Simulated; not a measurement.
```
Al O F
1.0
     2.95131    0.00000    0.00000
    -1.47566    2.55591    0.00000
     0.00000    0.00000   19.44063
Al O F
2 2 1
Direct
  0.00000 0.00000 0.37417
  0.00000 0.00000 0.24004
  0.33333 0.66667 0.40846
  0.33333 0.66667 0.20575
  0.33333 0.83333 0.51537
```

A point of a scan over the structure, not its minimum; not relaxed (largest force 1.3 eV/Å); PAW files of the earlier set (soft_1); spin-polarised.

Level of theory: DFT PBE+D3(BJ), scalar-relativistic, plane waves, PAW.

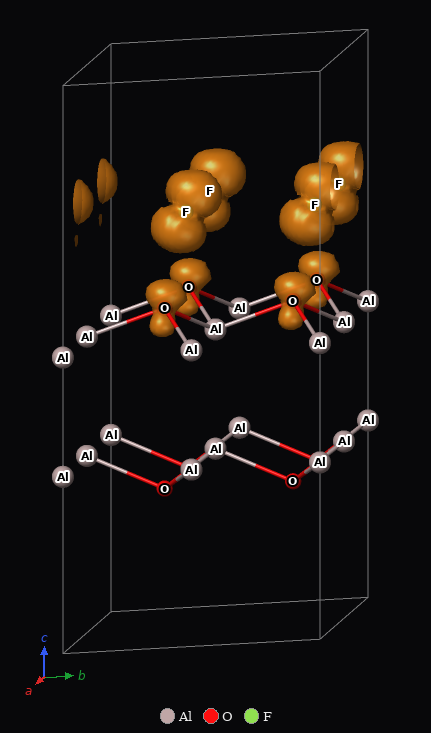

Al$_{2}$O$_{2}$F (slab). Isosurface of the spin density at +0.08 e/Å³ (orange), seen slightly off an axis. Sticks mark near contacts.

Describe the spin distribution.

Answer. The spin density sits on F: +0.8 μB in one cell of 5 atoms, with smaller moments on other sites: O (up to +0.11 μB): a single local moment. The cell of the calculation (5 atoms) carries 1.0 μB of net spin moment.

Run time: a run of the PBE+D3(BJ) relaxation behind this (5 atoms in its input) took 5.7 min of wall time on one thread of Arm Neoverse N1, with a peak memory of 0.47 GiB. The host was shared with other jobs. The program was a development build.
